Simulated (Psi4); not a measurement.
## Run report: SnSe, energy and gradient calculation

SnSe, computed with wB97X/def2-TZVP, RKS, core potentials def2 (Psi4 1.11).

The geometry comes from this level: PBE0-D4/def2-TZVP.

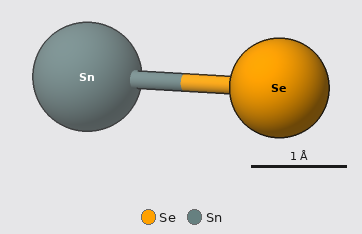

*The input geometry (ball-and-stick view, seen at a tilt). Sticks mark near contacts.*

Bond lengths as drawn: Se–Sn 2.33 Å.

### The input (run.py)
```python
import psi4

psi4.set_memory('2200 MB')
psi4.set_num_threads(1)
psi4.set_output_file('output.dat', False)

with open('sesn.xyz') as f:
    atoms = ''.join(f.readlines()[2:])
mol = psi4.geometry('0 1\n' + atoms + 'symmetry c1\nno_reorient\nno_com')

options = {'puream': True, 'e_convergence': 1e-09, 'd_convergence': 1e-08, 'scf_type': 'pk', 'dft_radial_points': 99, 'dft_spherical_points': 590}
psi4.set_options(options)

E, wfn = psi4.gradient('wb97x/def2-TZVP', return_wfn=True)
psi4.oeprop(wfn, 'LOWDIN_CHARGES', 'DIPOLE', 'MAYER_INDICES', title='WB97X')
print('gradient / Eh bohr^-1')
print(E.np.round(6))
print(f'energy = {wfn.energy():.10f} Eh')
for k, v in sorted(psi4.core.scalar_variables().items()):
    print(f'{k:45s} {v:18.10f}')
```

### File sesn.xyz
```
2
SeSn
Se     0.000000     0.000000     0.006530
Sn     0.000000     0.000000     2.331810
```

Run on 1 thread of Intel Xeon @ 2.50GHz (Skylake/Cascade Lake), 189 GiB of memory available, shared host.

Command:
```bash
python run.py
```

### Log
```
Psi4 1.11 release

gradient() will perform analytic gradient computation.

   => Loading Basis Set <=

    Name: DEF2-TZVP
    Role: ORBITAL
    Keyword: BASIS

    !!!  WARNING: ECP capability is in beta. Please check occupations closely.  !!!

         ---------------------------------------------------------
                                   SCF
                              RKS Reference
                        1 Threads,   2098 MiB Core
         ---------------------------------------------------------

  ==> Geometry <==

    Molecular point group: c1
    Full point group: C_inf_v

    Geometry (in Angstrom), charge = 0, multiplicity = 1:

       Center              X                  Y                   Z               Mass
    ------------   -----------------  -----------------  -----------------  -----------------
         SE           0.000000000000     0.000000000000     0.006530000000    79.916521800000
         SN           0.000000000000     0.000000000000     2.331810000000   119.902201630000

  Running in c1 symmetry.

  Rotational constants: A = ************  B =      0.02586  C =      0.02586 [cm^-1]
  Rotational constants: A = ************  B =    775.17802  C =    775.17802 [MHz]
  Nuclear repulsion =  170.226619409774287

  Charge       = 0
  Multiplicity = 1
  Electrons    = 56
  Nalpha       = 28
  Nbeta        = 28

  ==> Algorithm <==

  SCF Algorithm Type is PK.
  DIIS enabled.
  MOM disabled.
  Fractional occupation disabled.
  Guess Type is SAD.
  Energy threshold   = 1.00e-09
  Density threshold  = 1.00e-08
  Integral threshold = 1.00e-12

  ==> Primary Basis <==

  Basis Set: DEF2-TZVP
    Blend: DEF2-TZVP
    Number of shells: 32
    Number of basis functions: 98
    Number of Cartesian functions: 114
    Spherical Harmonics?: true
    Max angular momentum: 3

  Core potential: DEF2-TZVP
    Number of shells: 4
    Number of ECP primitives: 18
    Number of ECP core electrons: 28
    Max angular momentum: 3

  ==> DFT Potential <==

   => LibXC <=

    Version 7.1.2

   => Composite Functional: WB97X <=

    wB97X Hyb-GGA Exchange-Correlation Functional

    Deriv               =              1
    GGA                 =           TRUE
    Meta                =          FALSE

    Exchange Hybrid     =           TRUE
    MP2 Hybrid          =          FALSE

   => Exchange-Correlation Functionals <=

    1.0000   wB97X range-separated functional

   => Exact (HF) Exchange <=

    0.8423            HF,LR [omega = 0.3000]
    0.1577               HF

   => LibXC Density Thresholds  <==

    XC_HYB_GGA_XC_WB97X:  1.00E-14

   => Molecular Quadrature <=

    Radial Scheme          =       TREUTLER
    Pruning Scheme         =           NONE
    Nuclear Scheme         =       TREUTLER

    Blocking Scheme        =         OCTREE
    BS radius alpha        =              1
    Pruning alpha          =              1
    Radial Points          =             99
    Spherical Points       =            590
    Total Points           =         108808
    Total Blocks           =            955
    Max Points             =            255
    Max Functions          =             93
    Weights Tolerance      =       1.00E-15

  ==> Integral Setup <==

  Using in-core PK algorithm.
   Calculation information:
      Number of atoms:                   2
      Number of AO shells:              32
      Number of primitives:             68
      Number of atomic orbitals:       114
      Number of basis functions:        98

      Integral cutoff                 1.00e-12
      Number of threads:                 1

  Performing in-core PK
  Using 35305578 doubles for integral storage.
  We computed 127887 shell quartets total.
  Whereas there are 139656 unique shell quartets.

  Computing range-separated integrals for PK
  We computed 127887 wK shell quartets total.
  Whereas there are 139656 wK unique shell quartets.

  ==> DiskJK: Disk-Based J/K Matrices <==

    J tasked:                  Yes
    K tasked:                  Yes
    wK tasked:                 Yes
    Omega:               3.000E-01
    Memory [MiB]:             1329
    Schwarz Cutoff:          1E-12

  Cached 100.0% of DFT collocation blocks in 0.239 [GiB].

  Minimum eigenvalue in the overlap matrix is 3.8893458596E-03.
  Reciprocal condition number of the overlap matrix is 9.4194033695E-04.
    Using symmetric orthogonalization.

  ==> Pre-Iterations <==

  SCF Guess: Superposition of Atomic Densities via on-the-fly atomic UHF (no occupation information).

 WARNING: Atomic UHF is not converging! Try casting from a smaller basis or call Rob at CCMST.
   -------------------------
    Irrep   Nso     Nmo
   -------------------------
     A         98      98
   -------------------------
    Total      98      98
   -------------------------

  ==> Iterations <==

                        Total Energy        Delta E     RMS |[F,P]|

   @RKS iter SAD: -2612.09764694093383   -2.61210e+03   0.00000e+00
   @RKS iter   1: -2615.01695723328021   -2.91931e+00   2.22788e-02 ADIIS/DIIS
   @RKS iter   2: -2614.33126699909917    6.85690e-01   2.60208e-02 ADIIS/DIIS
   @RKS iter   3: -2615.91082113929178   -1.57955e+00   3.39952e-03 ADIIS/DIIS
   @RKS iter   4: -2615.96346729126481   -5.26462e-02   1.57286e-03 ADIIS/DIIS
   @RKS iter   5: -2615.97697324306455   -1.35060e-02   1.89865e-04 ADIIS/DIIS
   @RKS iter   6: -2615.97714505432214   -1.71811e-04   5.22758e-05 DIIS
   @RKS iter   7: -2615.97717743994781   -3.23856e-05   1.42200e-05 DIIS
   @RKS iter   8: -2615.97718076024012   -3.32029e-06   3.47000e-06 DIIS
   @RKS iter   9: -2615.97718107913215   -3.18892e-07   2.07864e-06 DIIS
   @RKS iter  10: -2615.97718115477346   -7.56413e-08   2.93805e-07 DIIS
   @RKS iter  11: -2615.97718115668749   -1.91403e-09   1.26721e-07 DIIS
   @RKS iter  12: -2615.97718115689895   -2.11458e-10   2.67856e-08 DIIS
   @RKS iter  13: -2615.97718115693806   -3.91083e-11   1.17156e-08 DIIS
   @RKS iter  14: -2615.97718115694715   -9.09495e-12   3.05334e-09 DIIS
  Energy and wave function converged.

  ==> Post-Iterations <==

   Electrons on quadrature grid:
      Ntotal   =   55.9999992076 ; deviation = -7.924e-07

    Orbital Energies [Eh]
    ---------------------

    Doubly Occupied:

       1A   -453.649778     2A    -58.058870     3A    -52.110810
       4A    -52.110810     5A    -52.110719     6A     -7.881387
       7A     -5.825179     8A     -5.824845     9A     -5.824845
      10A     -5.226219    11A     -3.577375    12A     -3.577375
      13A     -3.566611    14A     -2.187847    15A     -2.187167
      16A     -2.187167    17A     -2.186848    18A     -2.186848
      19A     -1.163038    20A     -1.163038    21A     -1.156922
      22A     -1.154729    23A     -1.154729    24A     -0.775183
      25A     -0.533845    26A     -0.342533    27A     -0.335409
      28A     -0.335409

    Virtual:

      29A     -0.029537    30A     -0.029537    31A      0.070798
      32A      0.158797    33A      0.158797    34A      0.195574
      35A      0.203620    36A      0.228993    37A      0.228993
      38A      0.245985    39A      0.279162    40A      0.279162
      41A      0.337755    42A      0.337755    43A      0.397911
      44A      0.397911    45A      0.433823    46A      0.515096
      47A      0.516500    48A      0.516500    49A      0.769546
      50A      0.769546    51A      0.793600    52A      0.813692
      53A      0.813692    54A      0.837030    55A      0.837030
      56A      0.918170    57A      0.954235    58A      0.954235
      59A      1.046402    60A      1.178972    61A      1.181852
      62A      1.181852    63A      1.182673    64A      1.182673
      65A      1.294570    66A      1.294574    67A      1.371035
      68A      1.371035    69A      1.483274    70A      1.483274
      71A      1.527113    72A      1.527115    73A      1.556744
      74A      1.567662    75A      1.567662    76A      1.610152
      77A      1.801990    78A      1.801990    79A      2.094500
      80A      2.338779    81A      2.338779    82A      2.381691
      83A      2.381691    84A      2.497321    85A      2.497321
      86A      2.548650    87A      3.272170    88A      3.590598
      89A      3.590608    90A      3.656197    91A      3.656197
      92A      3.854525    93A      6.685639    94A     36.282042
      95A     37.221937    96A     37.221937    97A     37.440588
      98A    114.429369

    Final Occupation by Irrep:
              A
    DOCC [    28 ]
    NA   [    28 ]
    NB   [    28 ]

  @RKS Final Energy: -2615.97718115694715

   => Energetics <=

    Nuclear Repulsion Energy =            170.2266194097742869
    One-Electron Energy =               -4060.5760037288946478
    Two-Electron Energy =                1355.8902163404266048
    DFT Exchange-Correlation Energy =     -81.5180131782533124
    Empirical Dispersion Energy =           0.0000000000000000
    VV10 Nonlocal Energy =                  0.0000000000000000
    Total Energy =                      -2615.9771811569466990

Computation Completed

Properties will be evaluated at   0.000000,   0.000000,   0.000000 [a0]

Properties computed using the SCF density matrix

 Multipole Moments:

 ------------------------------------------------------------------------------------
     Multipole            Electronic (a.u.)      Nuclear  (a.u.)        Total (a.u.)
 ------------------------------------------------------------------------------------

 L = 1.  Multiply by 2.5417464519 to convert [e a0] to [Debye]
 Dipole X            :         -0.0000002            0.0000000           -0.0000002
 Dipole Y            :          0.0000000            0.0000000            0.0000000
 Dipole Z            :        -96.0114342           97.3621671            1.3507329
 Magnitude           :                                                    1.3507329

 ------------------------------------------------------------------------------------

	total time  =         19 seconds =       0.32 minutes

         ------------------------------------------------------------
                                   SCF GRAD
         ------------------------------------------------------------

  ==> Geometry <==

    Molecular point group: c1
    Full point group: C_inf_v

    Geometry (in Angstrom), charge = 0, multiplicity = 1:

       Center              X                  Y                   Z               Mass
    ------------   -----------------  -----------------  -----------------  -----------------
         SE           0.000000000000     0.000000000000     0.006530000000    79.916521800000
         SN           0.000000000000     0.000000000000     2.331810000000   119.902201630000

  Nuclear repulsion =  170.226619409774287

  ==> Basis Set <==

  Basis Set: DEF2-TZVP
    Blend: DEF2-TZVP
    Number of shells: 32
    Number of basis functions: 98
    Number of Cartesian functions: 114
    Spherical Harmonics?: true
    Max angular momentum: 3

  Core potential: DEF2-TZVP
    Number of shells: 4
    Number of ECP primitives: 18
    Number of ECP core electrons: 28
    Max angular momentum: 3

  ==> DirectJKGrad: Integral-Direct SCF Gradients <==

    Gradient:                    1
    J tasked:                  Yes
    K tasked:                  Yes
    wK tasked:                 Yes
    Omega:               3.000E-01
    Integrals threads:           1
    Schwarz Cutoff:          1E-12

  ==> DFT Potential <==

   => LibXC <=

    Version 7.1.2

   => Composite Functional: WB97X <=

    wB97X Hyb-GGA Exchange-Correlation Functional

    Deriv               =              1
    GGA                 =           TRUE
    Meta                =          FALSE

    Exchange Hybrid     =           TRUE
    MP2 Hybrid          =          FALSE

   => Exchange-Correlation Functionals <=

    1.0000   wB97X range-separated functional

   => Exact (HF) Exchange <=

    0.8423            HF,LR [omega = 0.3000]
    0.1577               HF

   => LibXC Density Thresholds  <==

    XC_HYB_GGA_XC_WB97X:  1.00E-14

   => Molecular Quadrature <=

    Radial Scheme          =       TREUTLER
    Pruning Scheme         =           NONE
    Nuclear Scheme         =       TREUTLER

    Blocking Scheme        =         OCTREE
    BS radius alpha        =              1
    Pruning alpha          =              1
    Radial Points          =             99
    Spherical Points       =            590
    Total Points           =         108808
    Total Blocks           =            955
    Max Points             =            255
    Max Functions          =             93
    Weights Tolerance      =       1.00E-15

  -Total Gradient:
     Atom            X                  Y                   Z
    ------   -----------------  -----------------  -----------------
       1        0.000000005097    -0.000000000082    -0.008644106984
       2       -0.000000005144     0.000000000099     0.009843634062

	total time  =         52 seconds =       0.87 minutes

Properties will be evaluated at   0.000000,   0.000000,   0.000000 [a0]

Properties computed using the WB97X density matrix

 Multipole Moments:

 ------------------------------------------------------------------------------------
     Multipole            Electronic (a.u.)      Nuclear  (a.u.)        Total (a.u.)
 ------------------------------------------------------------------------------------

 L = 1.  Multiply by 2.5417464519 to convert [e a0] to [Debye]
 Dipole X            :         -0.0000002            0.0000000           -0.0000002
 Dipole Y            :          0.0000000            0.0000000            0.0000000
 Dipole Z            :        -96.0114342           97.3621671            1.3507329
 Magnitude           :                                                    1.3507329

 ------------------------------------------------------------------------------------
  Lowdin Charges: (a.u.)
   Center  Symbol    Alpha    Beta     Spin     Total
       1    SE    17.04782 17.04782  0.00000 -0.09564
       2    SN    10.95218 10.95218  0.00000  0.09564

  Total alpha = 28.00000, Total beta = 28.00000, Total charge = -0.00000

  Mayer Bond Indices:

  Irrep: 1 Size: 2 x 2

                 1                   2

    1     0.00000000000000     2.28925564060540
    2     2.28925564060540     0.00000000000000

  Atomic Valences:

 #  #
 Irrep: 1
      1:    2.289255640605397
      2:    2.289255640605397
```

### Standard output
```
gradient / Eh bohr^-1
[[ 0.       -0.       -0.008644]
 [-0.        0.        0.009844]]
energy = -2615.9771811569 Eh
CURRENT ENERGY                                  -2615.9771811569
CURRENT REFERENCE ENERGY                        -2615.9771811569
DD SOLVATION ENERGY                                 0.0000000000
DFT FUNCTIONAL TOTAL ENERGY                     -2615.9771811569
DFT TOTAL ENERGY                                -2615.9771811569
DFT VV10 ENERGY                                     0.0000000000
DFT XC ENERGY                                     -81.5180131783
GRID ELECTRONS ALPHA                               27.9999996038
GRID ELECTRONS BETA                                27.9999996038
GRID ELECTRONS TOTAL                               55.9999992076
NUCLEAR REPULSION ENERGY                          170.2266194098
ONE-ELECTRON ENERGY                             -4060.5760037289
PCM POLARIZATION ENERGY                             0.0000000000
PE ENERGY                                           0.0000000000
SCF ITERATION ENERGY                            -2615.9771811569
SCF ITERATIONS                                     14.0000000000
SCF TOTAL ENERGY                                -2615.9771811569
TWO-ELECTRON ENERGY                              1355.8902163404
XC GRID RADIAL POINTS                              99.0000000000
XC GRID SPHERICAL POINTS                          590.0000000000
XC GRID TOTAL POINTS                           108808.0000000000
```

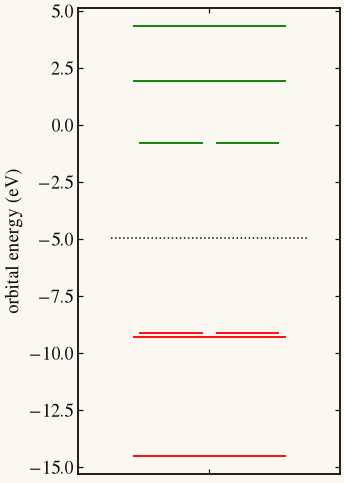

*Orbital energies near the frontier; the dotted line parts filled from empty levels, and levels within 0.02 eV of each other stand side by side.*

Highest filled −9.13 eV, lowest empty −0.80 eV, 8.33 eV apart.

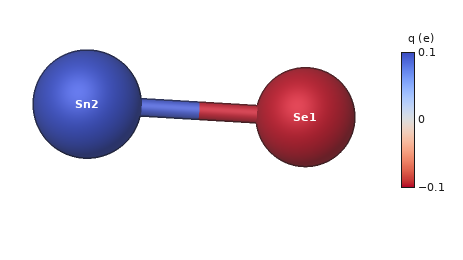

*Löwdin charges, as the colour of each atom (ball-and-stick view, seen at an oblique angle; atoms are numbered from 1 in the order of the input).*

By element: Se −0.10 and Sn +0.10 e.

### Key numbers

| quantity | value |
| --- | --- |
| outcome | converged |
| total energy | −2615.977181 hartree |
| basis functions | 98 |
| largest force | 0.506 eV/Å |
| HOMO | −9.13 eV |
| LUMO | −0.80 eV |
| dipole moment | 3.43 D |
| wall time | 75 s |
| peak memory | 0.74 GiB |
